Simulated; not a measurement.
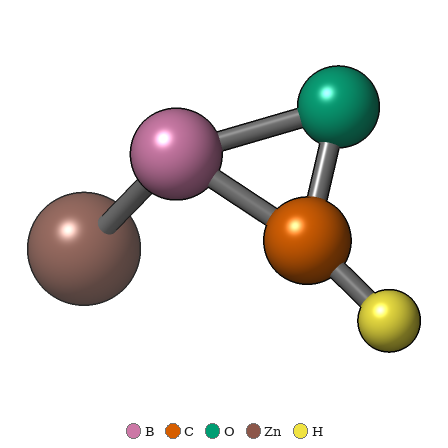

The picture shows a molecular structure as a ball-and-stick model.

Computed geometry: PBE-D4/def2-SVP optimisation. No frequency run is at hand to confirm it as a minimum.

Identify the structure.

Formula CHBOZn. The point group is C1. Coordination, clear cases only: 1 B trigonal pyramidal; 1 C T-shaped.

The run behind this (5 atoms in its input) took 29 s of wall time on 2 threads of Arm Neoverse V1. The host was shared, and the program was a development build.
